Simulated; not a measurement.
# Be2GeP2: one candidate of a structure search, part 2 of 3

Aim: relax a trial structure of Be2GeP2 and see where it ends.

DFT PBE+D3(BJ), scalar-relativistic, plane waves, PAW. The steps go on from the part before.

**3. Rough relaxation on the coarse mesh**

Input file input.yaml:

```yaml
crystal:
  lattice:
    - [3.48528833, 0.0, 0.0]
    - [-1.74264417, 3.01834854, 0.0]
    - [0.0, 0.0, 19.0]
  atoms:
    - { symbol: Be, position: [0.33333333, 0.66666667, 0.36853864] }
    - { symbol: Be, position: [0.66666667, 0.33333333, 0.36853864] }
    - { symbol: Ge, position: [0.0, 0.0, 0.40359552] }
    - { symbol: P, position: [0.0, 0.0, 0.63146136] }
    - { symbol: P, position: [0.66666667, 0.33333333, 0.57175342] }
  periodic: [true, true, false]
basis:
  ecutwfc: 420
kpoints:
  mp_grid: { grid: [6, 6, 1] }
hamiltonian:
  xc: pbe
  dispersion: d3bj
scf:
  occupations: { method: gaussian, width: 0.1 }
  lower_state_search: "off"
output:
  forces: true
  stress: true
  eigenvalues: true
relax:
  adjacent_minimum: "off"
  f_tol: 0.04
  max_steps: 70
  cell: { stress_2d_tol: 0.16 }
```

On the command line:

```console
$ dft run input.yaml --threads 1 --pin off --max-ram 2048MiB --backend cpu --events-out ev --progress --plain --runs-dir out
```

The program printed:

```text
Warning: crystal.periodic: the lattice vector that does not repeat stood 0.000° off the slab's normal, 19.000 Å along it as the deck builds it. The run solves the slab on a vector along the normal, 33.791 Å long, with every atom where it was (on the deck's vector they left 14.00 Å outside them, and the widest stretch free of ions among them is 3.20 Å). A fractional position that the run reports is one of the run's cell, which starts as this one, and not of the deck's: it goes into a deck with that cell's vectors. The slab on that cell runs as it stands in a deck that lists each atom with its symbol and moment, types crystal.periodic and leaves out crystal.checkpoint, crystal.saddle_side, crystal.structure_sha256, crystal.space_group, crystal.setting, crystal.reduce_to_primitive, crystal.supercell, crystal.defects and each atom's wyckoff. Where those keys changed the vectors of the plane, lay the indices of each lattice_plane and lattice_line anew on these rows. Along the normal they count this vector already. An outside_sphere can name other atoms there (type this run's as sites). In the order of the run's atom list the slab is: crystal.lattice: [[3.48528833, 0.0, 0.0], [-1.74264417, 3.01834854, 0.0], [0.0, -0.0, 33.79106336]]; position: [0.3333333299999999, 0.66666667, 0.20722147999310547]; position: [0.6666666700000001, 0.33333333, 0.20722147999310547]; position: [0.0, 0.0, 0.2269332219085277]; position: [0.0, 0.0, 0.3550573627168624]; position: [0.6666666700000001, 0.33333333, 0.32148485131306614];
Warning: the atoms were moved onto the symmetric positions of the space group found under crystal.symmetry.tolerance 1.0e-5 (fractional; no operation is sought that the atoms, as they stand in a round, miss by more than twice it, and no atom is moved by as much as it), and the run uses the moved positions. Before a round's move an operation carried an atom to 4.18e-8 Å from where it should land, the largest such distance. Atom 0 (counting from 0) moved farthest, by 2.01e-8 Å; the longest move in fractions of the cell, of whichever atom, is 4.7e-4 of the tolerance, in 1 round. To run the atoms as typed, lower crystal.symmetry.tolerance until the operations that they miss are no longer found, or set crystal.symmetry.detect: false (a key that needs symmetry detection or time reversal refuses this as the deck is read). The cell that the run holds for the slab and the positions used, fractions of it, in the order of the run's atom list, to be typed as slab_cell_height_set says: crystal.lattice: [[3.4852885070771182, 2.886751341485182e-9, 0.0], [-1.742644256038559, 3.0183483852033492, 0.0], [0.0, 0.0, 33.79106336]]; position: [0.3333333333333333, 0.6666666666666667, 0.20722147999310547]; position: [0.6666666666666666, 0.33333333333333337, 0.20722147999310547]; position: [-1.813364270935017e-17, 5.403085403604161e-17, 0.2269332219085277]; position: [-1.813364270935017e-17, 5.403085403604161e-17, 0.3550573627168624]; position: [0.6666666666666666, 0.33333333333333337, 0.32148485131306614]; The lattice was moved too: crystal.lattice misses the space group found at crystal.symmetry.tolerance 1.0e-5 in a digit that the deck types, which is why this is a warning: making the lattice exact moves one of its numbers by a whole unit of that number's last typed decimal, or more. The operation that it misses by the most changes a squared length by the fraction 1.78e-7. The run uses the lattice that is a stretch of the typed one, with no rotation, onto the one that keeps every operation to a double's rounding (on a very oblique basis the stretch itself rounds by more); the deck's lattice vector that moved farthest moved by 1.77e-7 Å. To run the lattice as typed, set crystal.symmetry.tolerance under 3.31e-9, the least fraction by which an operation that the lattice misses changes a squared length (the same key also sets how far an atom may lie from its image, so lowering it can lose operations that the atoms keep only within it), or set crystal.symmetry.detect: false, as for the atoms. crystal.lattice made exact, in Å and degrees: [[3.4852885070771182, 2.886751341485182e-9, 0.0], [-1.742644256038559, 3.0183483852033492, 0.0], [0.0, 0.0, 33.79106336]]. It is of the cell that the run set for the slab: pasted over the deck's crystal.lattice together with the atoms' positions on it (this notice's atoms.positions_frac where the atoms moved, else slab_cell_height_set's deck.positions_frac) it runs the same cell (given as lengths and angles, that cell in the form's own orientation, a rigid turn of the misfit's size from the one run here, for which a checkpoint.post_process_only pass over this run's state can be refused: where this run relaxes nothing, give such a pass this deck's own crystal.lattice, as typed; behind a relaxation, as crystal.lattice, the state's own cell, identity.cell in its checkpoint.json), and a matrix so pasted ends this notice, except on a very skew basis of the lattice, where the rounding of the pasted numbers themselves can read as a misfit: the cell is then moved again, and that move is told again. The lattice as run is in this notice's lattice.as_run_ang field (Run.prep()["deck_notices"] in Python, the deck_notice line of an events file, deck_notices of dft run --dry-run=json, or deck_notices in record.json in the deck's checkpoint.write directory).
Warning: RAYON_NUM_THREADS=1 ignored (pool sized by the plan → 1); use --threads N
crystal.periodic: the lattice vector that does not repeat stood 0.000° off the slab's normal, 19.000 Å along it as the deck builds it. The run solves the slab on a vector along the normal, 33.791 Å long, with every atom where it was (on the deck's vector they left 14.00 Å outside them, and the widest stretch free of ions among them is 3.20 Å). A fractional position that the run reports is one of the run's cell, which starts as this one, and not of the deck's: it goes into a deck with that cell's vectors. The slab on that cell runs as it stands in a deck that lists each atom with its symbol and moment, types crystal.periodic and leaves out crystal.checkpoint, crystal.saddle_side, crystal.structure_sha256, crystal.space_group, crystal.setting, crystal.reduce_to_primitive, crystal.supercell, crystal.defects and each atom's wyckoff. Where those keys changed the vectors of the plane, lay the indices of each lattice_plane and lattice_line anew on these rows. Along the normal they count this vector already. An outside_sphere can name other atoms there (type this run's as sites). In the order of the run's atom list the slab is: crystal.lattice: [[3.48528833, 0.0, 0.0], [-1.74264417, 3.01834854, 0.0], [0.0, -0.0, 33.79106336]]; position: [0.3333333299999999, 0.66666667, 0.20722147999310547]; position: [0.6666666700000001, 0.33333333, 0.20722147999310547]; position: [0.0, 0.0, 0.2269332219085277]; position: [0.0, 0.0, 0.3550573627168624]; position: [0.6666666700000001, 0.33333333, 0.32148485131306614];
Engine: dft, x86_64-unknown-linux-gnu
Pseudopotentials: kind: paw
Pseudopotential: Be, paw, valence charge 2, recommended cutoff 420 eV (normal), Be.paw
Pseudopotential: Ge, paw, valence charge 14, recommended cutoff 420 eV (normal), Ge.paw
Pseudopotential: P, paw, valence charge 5, recommended cutoff 420 eV (normal), P.paw
Functional definition: PBE
  parameter kappa = 0.804
  parameter beta = 0.06672455060314922
  exchange = pbe_x(kappa = kappa, mu = beta*pi^2/3)
  correlation = pbe_c(beta = beta)
Crystal: 5 atoms, lattice volume = 355.476 Å³
Basis set: ecut = 420 eV, 6947 PW (Γ), exchange–correlation on 48×48×480 points (8 copies of the dense FFT grid, shifted against one another)
Bands: 19, of which v1, the nominal top of the filled ones, is band 14 counted from 1 (13 counted from 0)
Symmetry: 6 space group operations
Space group: P3m1 (ITA 156), of the structure as read, at distance tolerance 7.1e-5 Å
k-points: 7 of 36 (time reversal used)
Non-local potential: Be, projectors of the file, l = 0: 2, l = 1: 2, l = 2: 1
Non-local potential: Ge, projectors of the file, l = 0: 2, l = 1: 2, l = 2: 3, l = 3: 1
Non-local potential: P, projectors of the file, l = 0: 2, l = 1: 2, l = 2: 2
PAW form: soft (Blöchl's): semilocal exchange-correlation on the pseudo side does not see the compensation charge
PAW one-centre angular grid: Be, 110 points (default); XC on 64 Gauss nodes
PAW one-centre angular grid: Ge, 590 points (default); XC on 64 Gauss nodes
PAW one-centre angular grid: P, 110 points (default); XC on 64 Gauss nodes
Initial density: superposition of atomic densities (neutral atoms: chi_scale 0, normalization atom), corrected by the library's trained network
Initial wavefunctions: pseudopotential atomic-orbital guess
Functional: x = pbe(κ = 0.804, μ = 0.2195149727645171), c = pbe(β = 0.06672455060314922)
SCF iter   1: F=—  HF=-5990.707549 eV  |F-HF|=—  |Δ(HF+E_count)|=         —  Δρ=3.38e-3  dr2=6.22e-1  ethr=1.77e-3  ⟨swp⟩=13.7  Hψ=1280  notcnv=0
preconditioner: auto → LDOS  [insulator: Δε(μ)=0.234 eV  Ē_g=8.374 eV  σ=0.100 eV  W_gap=0.66  n_scr=18 (ndim 8)  ℏωp=8.4 eV  f_vac=0.728  D(μ)=0.91/eV (n_scr^D=6)  ε∞_Penn≈2.0  β→1.0]
SCF iter   2: F=—  HF=-5990.742280 eV  |F-HF|=—  |Δ(HF+E_count)|=   3.47e-2  Δρ=4.48e-3  dr2=7.97e-1  ethr=1.77e-3  ⟨swp⟩=3.7  Hψ=307  notcnv=0  defer=6
SCF iter   3: F=—  HF=-5990.655847 eV  |F-HF|=—  |Δ(HF+E_count)|=   8.64e-2  Δρ=1.22e-3  dr2=5.61e-2  ethr=1.77e-3  ⟨swp⟩=2.0  Hψ=227  notcnv=0  defer=4
SCF iter   4: F=—  HF=-5990.651881 eV  |F-HF|=—  |Δ(HF+E_count)|=   3.97e-3  Δρ=3.02e-4  dr2=2.51e-3  ethr=2.00e-4  ⟨swp⟩=2.9  Hψ=224  notcnv=0  defer=5
SCF iter   5: F=—  HF=-5990.651901 eV  |F-HF|=—  |Δ(HF+E_count)|=   1.96e-5  Δρ=2.01e-4  dr2=6.59e-4  ethr=8.97e-6  ⟨swp⟩=3.1  Hψ=227  notcnv=0  defer=5
SCF iter   6: F=—  HF=-5990.651810 eV  |F-HF|=—  |Δ(HF+E_count)|=   9.10e-5  Δρ=9.11e-5  dr2=1.23e-4  ethr=2.35e-6  ⟨swp⟩=2.9  Hψ=191  notcnv=0  defer=5
SCF iter   7: F=—  HF=-5990.651815 eV  |F-HF|=—  |Δ(HF+E_count)|=   5.71e-6  Δρ=6.52e-5  dr2=2.52e-5  ethr=4.40e-7  ⟨swp⟩=2.4  Hψ=239  notcnv=0  defer=5
SCF iter   8: F=—  HF=-5990.651692 eV  |F-HF|=—  |Δ(HF+E_count)|=   1.23e-4  Δρ=2.51e-5  dr2=5.02e-6  ethr=9.00e-8  ⟨swp⟩=2.4  Hψ=234  notcnv=0  defer=5
SCF iter   9: F=—  HF=-5990.651692 eV  |F-HF|=—  |Δ(HF+E_count)|=   1.57e-7  Δρ=6.51e-6  dr2=1.18e-7  ethr=1.79e-8  ⟨swp⟩=3.0  Hψ=261  notcnv=0  defer=5
SCF iter  10: F=-5990.651692 eV  HF=-5990.651692 eV  |F-HF|=6.03e-9  |Δ(HF+E_count)|=   9.51e-8  Δρ=1.65e-6  dr2=1.37e-8  ethr=3.57e-10  ⟨swp⟩=14.7  Hψ=826  notcnv=0
SCF 1 converged in 10 iterations: F = -5990.651692 eV  dr2 = 1.37e-8
relax step   1: F+E_penalty+E_count = -5990.65169180 eV  Δ(F+E_penalty+E_count) = +0.000e0 eV  max|allowed force component| = 1.079e0 eV/Å  Δτ_max = 0.0000 Å  P = +6.073 N/m  Ω = 355.476 Å³  fix = [c, alpha, beta]  reactions: c +0.000 N/m  (10 SCF iters, dr2 threshold 1.00e-7 eV, accepted)
[... 15 lines left out ...]
relax step   2: F+E_penalty+E_count = -5990.77774109 eV  Δ(F+E_penalty+E_count) = -1.260e-1 eV  max|allowed force component| = 7.137e-1 eV/Å  Δτ_max = 0.1943 Å  P = +3.412 N/m  Ω = 360.927 Å³  energy of the carried Pulay correction = -1.809e-4 eV  fix = [c, alpha, beta]  reactions: c +0.000 N/m  (8 SCF iters, dr2 threshold 5.00e-7 eV, accepted)
[... 13 lines left out ...]
relax step   3: F+E_penalty+E_count = -5990.83989062 eV  Δ(F+E_penalty+E_count) = -6.215e-2 eV  max|allowed force component| = 2.822e-1 eV/Å  Δτ_max = 0.0809 Å  P = -0.127 N/m  Ω = 369.785 Å³  energy of the carried Pulay correction = -4.690e-4 eV  fix = [c, alpha, beta]  reactions: c -0.000 N/m  (8 SCF iters, dr2 threshold 5.00e-7 eV, accepted)
[... 12 lines left out ...]
relax step   4: F+E_penalty+E_count = -5990.84637234 eV  Δ(F+E_penalty+E_count) = -6.482e-3 eV  max|allowed force component| = 9.872e-2 eV/Å  Δτ_max = 0.0755 Å  P = -0.454 N/m  Ω = 370.708 Å³  energy of the carried Pulay correction = -4.986e-4 eV  fix = [c, alpha, beta]  reactions: c -0.000 N/m  (7 SCF iters, dr2 threshold 5.00e-7 eV, accepted)
[... 10 lines left out ...]
relax step   5: F+E_penalty+E_count = -5990.84848331 eV  Δ(F+E_penalty+E_count) = -2.111e-3 eV  max|allowed force component| = 3.865e-2 eV/Å  Δτ_max = 0.0285 Å  P = -0.331 N/m  Ω = 369.938 Å³  energy of the carried Pulay correction = -4.739e-4 eV  fix = [c, alpha, beta]  reactions: c -0.000 N/m  (6 SCF iters, dr2 threshold 5.00e-7 eV, accepted)
[... 11 lines left out ...]
relax step   6: F+E_penalty+E_count = -5990.84930991 eV  Δ(F+E_penalty+E_count) = -8.266e-4 eV  max|allowed force component| = 2.460e-2 eV/Å  Δτ_max = 0.0096 Å  P = -0.111 N/m  Ω = 368.718 Å³  energy of the carried Pulay correction = -4.346e-4 eV  fix = [c, alpha, beta]  reactions: c -0.000 N/m  (6 SCF iters, dr2 threshold 1.22e-7 eV, accepted)
[... 12 lines left out ...]
relax step   7: F+E_penalty+E_count = -5990.84987999 eV  Δ(F+E_penalty+E_count) = -5.701e-4 eV  max|allowed force component| = 2.456e-2 eV/Å  Δτ_max = 0.0000 Å  P = -0.101 N/m  Ω = 368.718 Å³  fix = [c, alpha, beta]  reactions: c -0.000 N/m  stress off target by 1.01e-1 N/m on what of the cell is left free  SCF on the basis re-selected at this cell (its energy is not comparable with the rows above)  (8 SCF iters)
basis re-selected at this cell: Δ(F+E_penalty+E_count) = -5.701e-4 eV, ΔP = +0.011 N/m vs the last step (what re-selecting the basis moved, of the pressure what is left beyond the Pulay correction that the steps carried, after the strain that the cell walked since its last selection, with what the two solves' SCF thresholds leave and, on support functions, any second-order correction that the steps lacked; it is no measure of the basis error at this ecutwfc). This SCF's stress stands 1.01e-1 N/m from its target on what of the cell is left free (relax.cell.stress_2d_tol is 1.60e-1 N/m) and its largest allowed force component is 2.46e-2 eV/Å (relax.f_tol is 4.00e-2 eV/Å): within both
SCF converged after 8 iterations
Free energy (F): -5990.849880 eV
Harris-Foulkes:  -5990.849880 eV  (|F-HF|=2.48e-9)
Internal energy: -5990.845595 eV  (E = F + TS)
E sigma→0 (E₀):  -5990.847737 eV
Entropy (-TS):   -0.004285 eV (-0.857 meV/atom)
Fermi energy:    -4.596125 eV
--- Per-component energies (eV) ---
  E_band       = -474.367724
  E_kinetic    = 288.420016
  E_local      = -44088.782500  (includes V_loc(G=0)·N_el)
  E_nonlocal   = 496.204190
  E_hartree    = 21691.804711
  E_xc         = -234.970278
  E_vxc        = -223.521734  (∫ρ·V_xc dr)
  E_paw        = -3277.347046  (= ΣΔE_a)
  E_vpaw       = -330.297280  (= ΣTr[D̂ρ^β])
  E_aug_tail   = 0.000336  (compensation charges beyond the density's cutoff)
  E_ewald      = 19134.932385
  E_disp       = -1.107409  (pairwise vdW)
  E_smearing   = -0.004285  (= −TS)
  E_closure    = -0.000000  (closes the sum)
  Σ components = -5990.849880   (vs F -5990.849880, Δ=0.00e0)
--- Forces (eV/Å), atoms counted from 1 ---
  atom   1  Be     0.00000000     0.00000000     0.01286299
  atom   2  Be    -0.00000000    -0.00000000    -0.01997898
  atom   3  Ge     0.00000000     0.00000000     0.01155046
  atom   4  P      0.00000000     0.00000000     0.02012144
  atom   5  P     -0.00000000    -0.00000000    -0.02455869
  max |Σ_I F_I| component: 2.78e-6 eV/Å
--- 2D stress c σ (N/m, compression-positive) ---
       -0.100619      -0.000000      -0.000000
       -0.000000      -0.100619      -0.000000
       -0.000000      -0.000000      -0.000000
  P = ½ c Tr σ = -0.1006 N/m
--- Band table (eV; the first three rows and the last of 7) ---
  k-point 0: bands = ["-28.9214", "-28.9135", "-28.9135", "-28.9048", "-28.9048", "-18.9680", "-16.1037", "-11.8451", "-8.5856", "-6.7887", "-6.7887", "-5.4984", "-4.2375", "-3.6155", "-3.6155", "-3.4302", "-3.4302", "-2.7865", "-2.7865"]
  k-point 1: bands = ["-28.9188", "-28.9123", "-28.9080", "-28.9064", "-28.9041", "-18.6054", "-15.7647", "-11.8536", "-8.9221", "-7.9669", "-7.3605", "-6.6215", "-5.6724", "-5.3939", "-3.7926", "-2.4449", "-2.1013", "-2.0234", "-1.4872"]
  k-point 2: bands = ["-28.9197", "-28.9124", "-28.9080", "-28.9014", "-28.8920", "-17.5727", "-14.8134", "-13.0918", "-9.6169", "-9.4424", "-8.1387", "-7.0499", "-6.9969", "-6.0069", "-4.1729", "-3.3053", "-2.0002", "-1.3071", "-0.9244"]
  k-point 6: bands = ["-28.9128", "-28.9127", "-28.9032", "-28.8963", "-28.8963", "-15.4135", "-15.3627", "-13.4985", "-10.6568", "-10.2602", "-10.1255", "-7.5889", "-7.5377", "-5.1588", "-3.8761", "-3.2108", "-2.7376", "-0.5997", "-0.4620"]
--- Relaxed structure (6 steps of the walk, 6 accepted, 1 SCFs on fresh bases) ---
  F+E_penalty+E_count = -5990.84987999 eV   max|allowed force component| = 2.456e-2 eV/Å   (the final SCF, on the basis selected at the relaxed cell)
  cell:  # Å, volume = 368.7180 Å³
    - [3.5496123328133975, 2.9400286830261916e-9, -7.630313252610028e-83]
    - [-1.7748061689528383, 3.074054452332932, -6.796013076061695e-84]
    - [-7.397849501032063e-82, -5.031978779836539e-82, 33.79106336]
  atoms:
    - { symbol: Be, position: [0.3333333333333333, 0.6666666666666667, 0.20847008475718293] }
    - { symbol: Be, position: [0.6666666666666667, 0.3333333333333335, 0.20799502270282377] }
    - { symbol: Ge, position: [-2.0376065853146546e-17, 5.4030854038186266e-17, 0.23318301252610174] }
    - { symbol: P, position: [-1.6868950118025577e-17, 5.403085403483206e-17, 0.35153257574111163] }
    - { symbol: P, position: [0.6666666666666667, 0.3333333333333335, 0.3167377001974473] }
```

It took 23 s on 1 thread of Intel Xeon 6975P-C (Granite Rapids), shared host; peak memory 0.54 GiB.

The steps of the relaxation:

```
step  energy from step 1 (eV/cell)  largest force component (eV/Å)  area (Å²)
   1                        0.0000                          1.0785     10.520
   2                       -0.1260                          0.7137     10.681
   3                       -0.1882                          0.2822     10.943
   4                       -0.1947                          0.0987     10.971
   5                       -0.1968                          0.0386     10.948
   6                       -0.1976                          0.0246     10.912
   7                       -0.1982                          0.0246     10.912
```

Step 1 is the start. The plane-wave basis is chosen anew at step 7, where the geometry repeats and the energy can jump. The program itself set the box along c to 33.8 Å, to cut off the images.

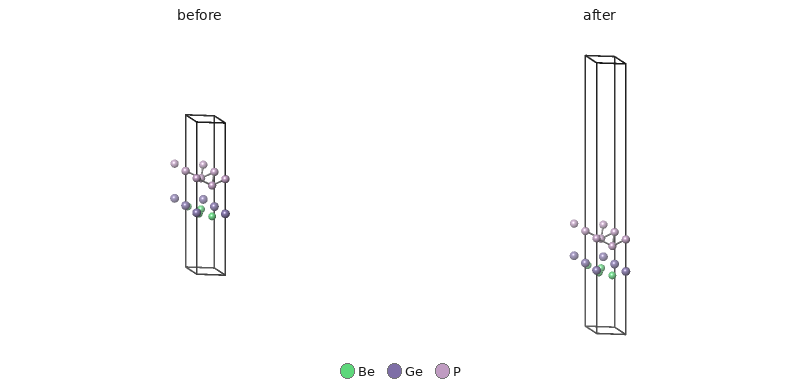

The sheet before (left) and after (right) the relaxation, at one scale.

```
                                               before          after
                                 a (Å)          3.485          3.550
                                 b (Å)          3.485          3.550
                                 γ (°)          120.0          120.0
                        area (Å²/atom)           2.10           2.18
thickness between outermost nuclei (Å)           5.00           4.85
                 shortest distance (Å)          2.012          2.049
                           layer group  p3m1 (No. 69)  p3m1 (No. 69)
```

(Continued in part 3 of 3.)
